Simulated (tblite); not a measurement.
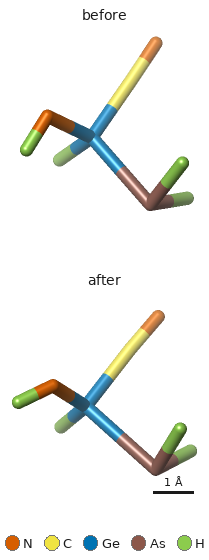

The structure of CH$_{4}$AsGeN$_{2}$ (multiplicity 2) before (top) and after (bottom) a relaxation, at one scale.

The picture is a stick view, seen at a tilt.

Computed with GFN2-xTB geometry optimisation, gas phase (tblite). 

Q: What changed between the two?

A: An H atom moves most after the best rigid fit: 0.38 Å. By element the largest moves are H 0.38 Å, N 0.23 Å, Ge 0.19 Å, As 0.19 Å, C 0.14 Å. Some distances before and after: Ge–N 1.856 → 1.725 Å, As–Ge 2.409 → 2.487 Å, As–H 1.566 → 1.496 Å, H–N 1.050 → 1.011 Å. Among the angles between lasting bonds that change: N–Ge–H 110.3° → 126.8°, Ge–N–H 106.4° → 120.9°, C–Ge–As 108.9° → 98.3°. Among other motions, groups turn about Ge–N by about 30°. After 67 geometry steps the energy has fallen by 8.16 kcal/mol. The run took 0.31 s on 1 thread of Arm Neoverse V2, on a shared host.
